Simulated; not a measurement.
# GeH5 (doublet): inputs that go wrong at distance H1–H2 along a hydrogen transfer = 0.901 Å

1 input is run for GeH5 (doublet) as typed; the log has to tell whether the result can be used and what must change.

Computed with an electronic-structure code, Gaussian basis. Level: the settings change from run to run.

**1. The system**

The geometry derives from fragments relaxed apart (PBE0/def2-TZVP) and kept rigid, so it is no stationary point. A hydrogen atom is moved between rigid fragments. No spin-orbit coupling is included. The filled d shell of Ge counts as core when cores are frozen.

6 atoms, charge 0, spin multiplicity 2.

Atoms are counted from 1 here; the program's logs count them from 0.

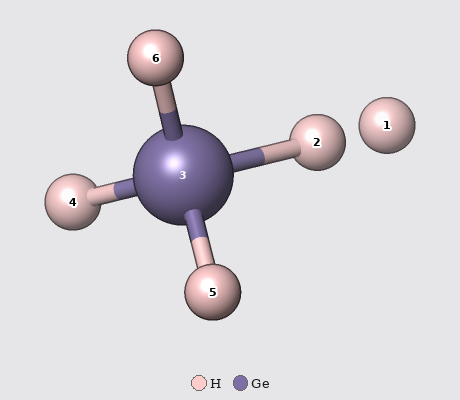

The geometry (hydrogen pink, germanium purple); atoms are numbered from 1 in the order of the file.

Geometry (Å):

```
H    -2.6004    0.0000    0.0000
H    -1.6994    0.0000    0.0000
Ge    0.0386    0.0000    0.0000
H     0.5072   -1.4659    0.0000
H     0.5072    0.7330   -1.2695
H     0.5072    0.7330    1.2695
```

**2. Input 1**

Input file in.yaml:

```yaml
crystal:
  periodic: [false, false, false]
  atoms:
    - {symbol: H, position_ang: [-2.600450, 0.000000, -0.000001]}
    - {symbol: H, position_ang: [-1.699450, 0.000000, -0.000001]}
    - {symbol: Ge, position_ang: [0.038550, 0.000000, 0.000000]}
    - {symbol: H, position_ang: [0.507219, -1.465915, 0.000000]}
    - {symbol: H, position_ang: [0.507219, 0.732957, -1.269519]}
    - {symbol: H, position_ang: [0.507219, 0.732957, 1.269520]}
basis:
  gaussian: {orbitals: "6-31G*"}
magnetization: {spin_polarized: false, initial_magnetization: 1}
correlation: {method: sc_nevpt2, electrons: all}
accuracy: high
output: {forces: true}
```

On the command line:

```console
$ dft run in.yaml --threads 1 --pin off --events-out ev --progress --plain --max-ram 2393MiB
```

What it wrote:

```text
Error: this correlation method needs an active space: name one as the reference
```

Run time: 0.03 s. Hardware: 1 thread of Intel Xeon Platinum 8259CL at 2.50GHz, shared host.

Diagnosis: The run was refused. This method needs an active space and has none. Fix: add an active_space block.

**3. How the runs ended**

| input | level | ended | cause | time |
| --- | --- | --- | --- | --- |
| 1 | 'sc_nevpt2'/6-31G* | refused | this method needs an active space and has none | 0.03 s |

1 refused.
